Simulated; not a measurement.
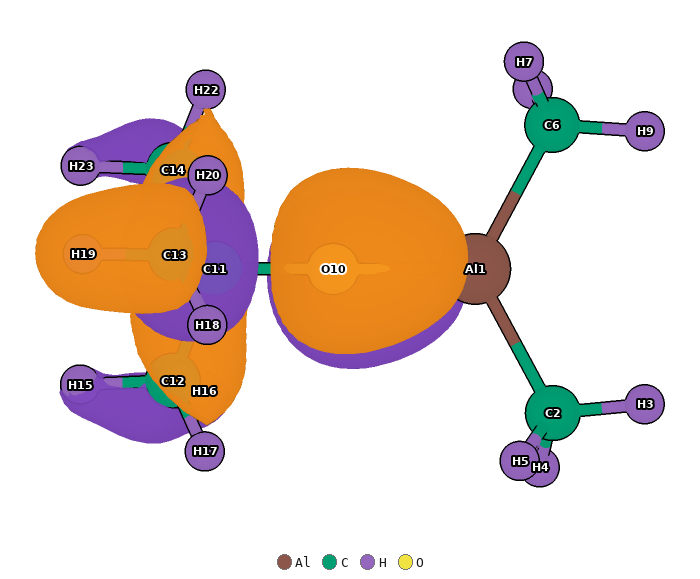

C6H15AlO (AlMe2(OtBu)). The HOMO−1 at ±0.08 Å⁻³ᐟ² (orange and purple are the two phases), seen across its widest extent.

Geometry: r2SCAN-D4/def2-SVP.

Theory: RKS PBE0-D4/def2-TZVP.

```yaml
atoms:
  - { symbol: Al, position_ang: [0.7793, 1.2926, 0.8920] }
  - { symbol: C, position_ang: [2.6716, 1.0945, 1.3386] }
  - { symbol: H, position_ang: [3.0414, 1.8719, 2.0274] }
  - { symbol: H, position_ang: [3.2963, 1.1432, 0.4285] }
  - { symbol: H, position_ang: [2.8801, 0.1121, 1.7965] }
  - { symbol: C, position_ang: [-0.2946, 2.8589, 1.3539] }
  - { symbol: H, position_ang: [-1.2110, 2.5719, 1.8987] }
  - { symbol: H, position_ang: [-0.6362, 3.3861, 0.4452] }
  - { symbol: H, position_ang: [0.2463, 3.5923, 1.9743] }
  - { symbol: O, position_ang: [0.0317, 0.0420, 0.0403] }
  - { symbol: C, position_ang: [-0.5942, -0.9905, -0.6709] }
  - { symbol: C, position_ang: [0.4436, -1.6569, -1.5802] }
  - { symbol: C, position_ang: [-1.1480, -2.0028, 0.3369] }
  - { symbol: C, position_ang: [-1.7317, -0.3917, -1.5050] }
  - { symbol: H, position_ang: [-0.0001, -2.4790, -2.1641] }
  - { symbol: H, position_ang: [0.8609, -0.9175, -2.2821] }
  - { symbol: H, position_ang: [1.2708, -2.0627, -0.9767] }
  - { symbol: H, position_ang: [-0.3302, -2.4102, 0.9523] }
  - { symbol: H, position_ang: [-1.6525, -2.8402, -0.1708] }
  - { symbol: H, position_ang: [-1.8736, -1.5128, 1.0054] }
  - { symbol: H, position_ang: [-1.3317, 0.3573, -2.2068] }
  - { symbol: H, position_ang: [-2.4607, 0.1081, -0.8478] }
  - { symbol: H, position_ang: [-2.2574, -1.1665, -2.0856] }
```

### Describe this orbital and give its energy.

Its weight (Hirshfeld) is mainly on O10 (about 50 %), C13 (about 15 %) and C11 (about 10 %). Its energy is −7.80 eV.

The PBE0-D4/def2-TZVP single point behind this (23 atoms in its input) took 6 s on 4 threads of Intel Xeon Platinum 8488C. The command was `dft run in.yaml --threads 4 --pin off --events-out ev --progress --plain --max-ram 4787MiB`. The host was shared with other jobs. The program was a development build.
